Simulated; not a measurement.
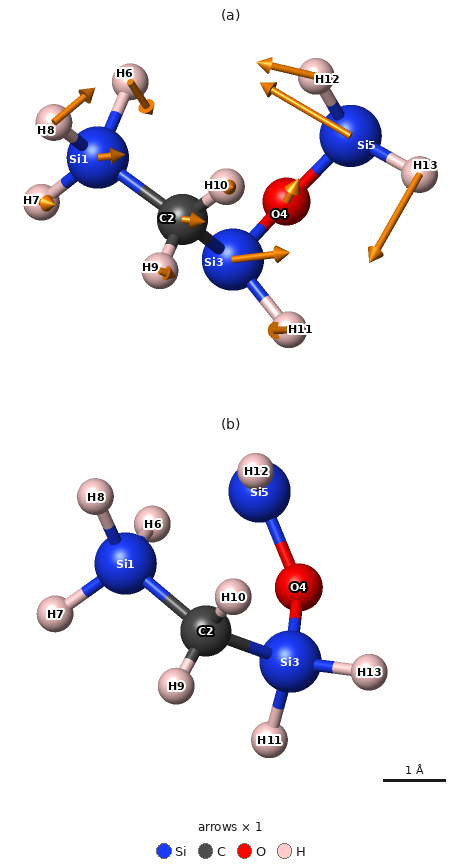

The structure of CH₈OSi₃ before (top) and after (bottom) a relaxation, at one scale. The orange arrows give the displacements, at their true length.

Style: ball-and-stick. Shown at a tilt.

The run was meant to prepare an end point of a later path (inversion) calculation, from a guessed geometry; whether the relaxed structure still is that end point isn't judged here.

The calculation used RKS PBE0/def2-SVP. Set-up: no spin polarisation; force threshold 0.015 eV/Å; at most 40 steps.

Question: Summarise the run.

Answer: The relaxation stopped without meeting its thresholds, so the last structure isn't shown to be converged. It used up its limit of 40 steps. Over 35 accepted moves (39 points after the start) the energy falls by 77.7 kcal/mol. Largest force component: 4.4 eV/Å at the start, 0.099 eV/Å at the end. The line search rejected the trial steps at points 30, 31, 34, 38 of the run, counted from 0. The atom that moves furthest after the best rigid fit is H13 (1.86 Å). By element the largest moves are H 1.86 Å, Si 1.78 Å, O 0.47 Å, C 0.39 Å. Among the contacts that change: Si5–H13 1.483 → 3.975 Å, Si5–H6 3.746 → 1.855 Å, Si3–H13 3.368 → 1.493 Å, Si1–Si5 4.342 → 2.987 Å. New bonds form: Si3–H13 (3.37 → 1.49 Å). Bonds break: Si5–H13 (1.48 → 3.98 Å). Among the angles between lasting bonds that change: O4–Si5–H12 113.6° → 98.9°, C2–Si3–O4 120.3° → 107.2°, H6–Si1–H7 109.6° → 99.2°. Among other motions, groups turn about O4–Si5 by about 85°, Si1–C2 by about 40°.

Timing: the PBE0/def2-SVP relaxation behind this (13 atoms in its input) lasted 2.1 min of wall time on 2 threads of Intel Xeon Platinum 8375C (Ice Lake), with a peak memory of 0.32 GiB. The command was `dft run input.yaml --threads 2 --pin off --max-ram 3072MiB --backend cpu --events-out ev --progress --plain --runs-dir out`. The host was shared, and the program was a development build.
